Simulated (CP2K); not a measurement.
# C2H3S (SMILES C[C]=S): a chain of runs

Wanted: a structure relaxation (doublet C2H3S, GFN2-xTB), then energy and forces (singlet C2H3S+, GFN2-xTB), then a geometry optimisation (singlet C2H3S+, GFN2-xTB), then energy and forces (doublet C2H3S, GFN2-xTB) of C2H3S. 

The results are computed with CP2K 2026.2.

3 further runs of the same task are left out: 2 that didn't finish, 1 set aside as unsound or not needed.

### Step 1. The system as given

C2H3S: 6 atoms, total charge 0, spin state doublet. SMILES: `C[C]=S`. Geometry: relaxed at GFN2-xTB. The run starts from this shape.

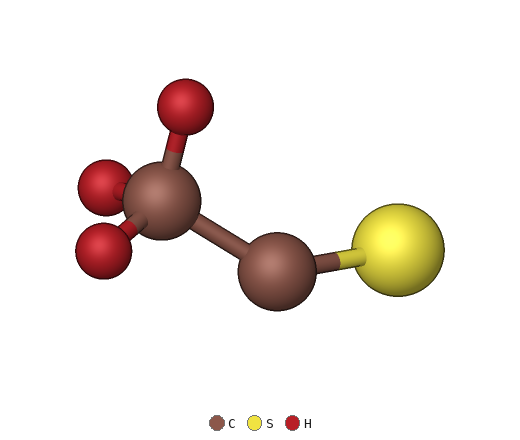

The structure, seen from a chosen angle (carbon brown, sulfur yellow, hydrogen red).

### Step 2. A structure relaxation at GFN2-xTB (run 1)

File gas.inp:

```
&FORCE_EVAL
  METHOD Quickstep
  &DFT
    CHARGE 0
    MULTIPLICITY 2
    UNRESTRICTED_KOHN_SHAM T
    ! Quickstep
    &QS
      METHOD XTB
      EPS_DEFAULT 1.0E-10
      &XTB
        GFN_TYPE TBLITE
        &TBLITE
          METHOD GFN2
        &END TBLITE
        CHECK_ATOMIC_CHARGES F
      &END XTB
    &END QS
    &POISSON
      PERIODIC NONE
      POISSON_SOLVER ANALYTIC
    &END POISSON
    &SCF
      SCF_GUESS ATOMIC
      EPS_SCF 1.0E-07
      MAX_SCF 150
      ADDED_MOS 2
      &DIAGONALIZATION
        ALGORITHM STANDARD
      &END DIAGONALIZATION
      &MIXING
        METHOD DIRECT_P_MIXING
        ALPHA 0.4
      &END MIXING
      &SMEAR ON
        METHOD FERMI_DIRAC
        ELECTRONIC_TEMPERATURE [K] 300
      &END SMEAR
    &END SCF
    &PRINT
      &MOMENTS
        PERIODIC F
        REFERENCE COM
        MAX_MOMENT 1
      &END MOMENTS
      &MULLIKEN OFF
      &END MULLIKEN
      &HIRSHFELD OFF
      &END HIRSHFELD
    &END PRINT
  &END DFT
  ! atoms, cell and kinds
  &SUBSYS
    &CELL
      ABC [angstrom] 19 18.5 18.2
      PERIODIC NONE
    &END CELL
    &COORD
      C     -0.346380     0.309820    -0.233500
      C      0.206870    -0.890160     0.383440
      S      1.579630    -1.298300     1.037820
      H     -1.386870     0.160740    -0.523040
      H      0.233690     0.564840    -1.123230
      H     -0.286940     1.153060     0.458510
    &END COORD
    &TOPOLOGY
      &CENTER_COORDINATES
      &END CENTER_COORDINATES
    &END TOPOLOGY
  &END SUBSYS
&END FORCE_EVAL
&MOTION
  &GEO_OPT
    OPTIMIZER LBFGS
    MAX_ITER 100
    MAX_FORCE 4.5E-04
    RMS_FORCE 3.0E-04
  &END GEO_OPT
  ! extra output
  &PRINT
    &TRAJECTORY
      &EACH
        GEO_OPT 1
      &END EACH
    &END TRAJECTORY
    &FORCES ON
      &EACH
        GEO_OPT 1
      &END EACH
    &END FORCES
    &RESTART OFF
    &END RESTART
    &RESTART_HISTORY OFF
    &END RESTART_HISTORY
  &END PRINT
&END MOTION
&GLOBAL
  PROJECT gas
  RUN_TYPE GEO_OPT
  PRINT_LEVEL LOW
&END GLOBAL
```

On the command line:

```bash
$ OMP_NUM_THREADS=1 cp2k.psmp -i gas.inp > gas.out 2>&1
```

Standard output, cut to the lines that bear on the results:

```text
CP2K| version string:                                       CP2K version 2026.2
[...]
 GLOBAL| Method name                                                        CP2K
[...]
 GLOBAL| Run type                                                        GEO_OPT
[...]
                             - Atoms:                                          6
[...]
                             - Spherical basis functions:                     20
[...]
 Number of electrons:                                                          9
[...]
  *** SCF run converged in    15 steps ***
[...]
 ENERGY| Total FORCE_EVAL ( QS ) energy [hartree]             -8.961020881289535
[...]
 OPT| Step number                                                              1
[...]
 OPT| Total energy [hartree]                                       -8.9610223251
[...]
 OPT| Step number                                                              2
[...]
 OPT| Total energy [hartree]                                       -8.9610231786
[...]
 OPT| Step number                                                              3
[...]
 OPT| Total energy [hartree]                                       -8.9610249505
[...]
 ***                    GEOMETRY OPTIMIZATION COMPLETED                      ***
[...]
  *** SCF run converged in     4 steps ***
[...]
  Fermi energy:                                                -0.31465359951055
[...]
 TB_DIPOLE| Moment [Debye]         -1.22538911       1.33759615      -0.93713375
 TB_DIPOLE| Derivative [a.u.]       0.00000000       0.00000000       0.00000000
 ENERGY| Total FORCE_EVAL ( QS ) energy [hartree]             -8.961024950524109
[...]
```

Wall time 0.52 s (1 thread of Arm Neoverse V1, shared host).

Step by step:

| step | energy from the first frame kept (eV) | largest force (eV/Å) |
| --- | --- | --- |
| 1 | 0.0000 | 0.0462 |
| 2 | 0.0000 | 0.0296 |
| 3 | -0.0001 | 0.0177 |
| 4 | -0.0001 | 0.0177 |

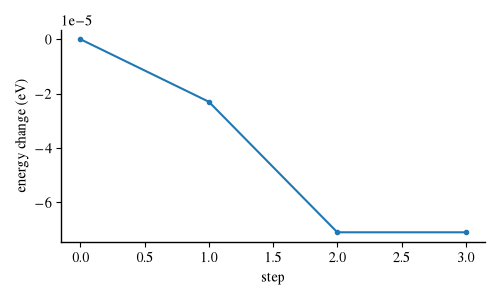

Energy along the run.

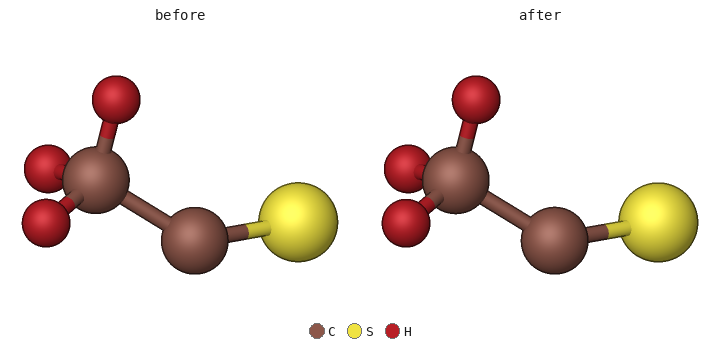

Before and after, at one scale.

After the run. Bond lengths: C1–C2 1.458 Å, C2–S3 1.575 Å, C1–H4 1.090 Å, C1–H5 1.092 Å, C1–H6 1.092 Å. Angles: C1–C2–S3 136.3°, C2–C1–H4 111.3°, C2–C1–H5 109.5°, C2–C1–H6 110.2°, H4–C1–H5 108.9°, H4–C1–H6 109.1°, H5–C1–H6 107.7°.

### Step 3. The singlet cation: energy and forces at GFN2-xTB (run 2)

File run.inp:

```
&FORCE_EVAL
  METHOD Quickstep
  &DFT
    CHARGE 1
    &QS
      METHOD XTB
      EPS_DEFAULT 1.0E-10
      &XTB
        GFN_TYPE TBLITE
        &TBLITE
          METHOD GFN2
        &END TBLITE
        CHECK_ATOMIC_CHARGES F
      &END XTB
    &END QS
    &POISSON
      PERIODIC NONE
      POISSON_SOLVER ANALYTIC
    &END POISSON
    ! self-consistent field
    &SCF
      SCF_GUESS ATOMIC
      EPS_SCF 1.0E-07
      MAX_SCF 150
      ADDED_MOS 2
      &DIAGONALIZATION
        ALGORITHM STANDARD
      &END DIAGONALIZATION
      &MIXING
        METHOD DIRECT_P_MIXING
        ALPHA 0.4
      &END MIXING
    &END SCF
    &PRINT
      &MOMENTS
        PERIODIC F
        REFERENCE COM
        MAX_MOMENT 1
      &END MOMENTS
      &MO ON
        ENERGIES T
        OCCUPATION_NUMBERS T
        NDIGITS 6
        &EACH
          QS_SCF 0
        &END EACH
        ADD_LAST NUMERIC
      &END MO
      &HIRSHFELD OFF
      &END HIRSHFELD
    &END PRINT
  &END DFT
  ! atoms, cell and kinds
  &SUBSYS
    ! vacuum box
    &CELL
      ABC 19 18.5 18.2
      PERIODIC NONE
    &END CELL
    &COORD
      C      9.055953     9.632308     8.909129
      C      9.612096     8.434000     9.525260
      S     10.983455     8.022852    10.181619
      H      8.015839     9.483185     8.619512
      H      9.637084     9.887688     8.020167
      H      9.117292    10.475687     9.600543
    &END COORD
    &TOPOLOGY
      &CENTER_COORDINATES
      &END CENTER_COORDINATES
    &END TOPOLOGY
  &END SUBSYS
  ! extra output
  &PRINT
    &FORCES ON
    &END FORCES
  &END PRINT
&END FORCE_EVAL
&GLOBAL
  PROJECT run
  RUN_TYPE ENERGY_FORCE
  PRINT_LEVEL MEDIUM
&END GLOBAL
```

On the command line:

```bash
$ OMP_NUM_THREADS=1 cp2k.psmp -i run.inp -o run.out
```

Standard output, cut to the lines that bear on the results:

```text
CP2K| version string:                                       CP2K version 2026.2
[...]
 GLOBAL| Method name                                                        CP2K
[...]
 GLOBAL| Run type                                                   ENERGY_FORCE
[...]
                             - Atoms:                                          6
[...]
                             - Spherical basis functions:                     20
[...]
 Number of electrons:                                                         16
[...]
  *** SCF run converged in    18 steps ***
[...]
  Fermi energy:                                                -0.59921352421032
[...]
 TB_DIPOLE| Moment [Debye]         -1.00633082       1.89051350      -1.03735395
 TB_DIPOLE| Derivative [a.u.]       0.00000000       0.00000000       0.00000000
[...]
 ENERGY| Total FORCE_EVAL ( QS ) energy [hartree]             -8.514403399968177
[...]
```

Run time: 0.3 s. Hardware: 1 thread of Arm Neoverse V1, shared host.

(Part 1 of 3 ends here.)
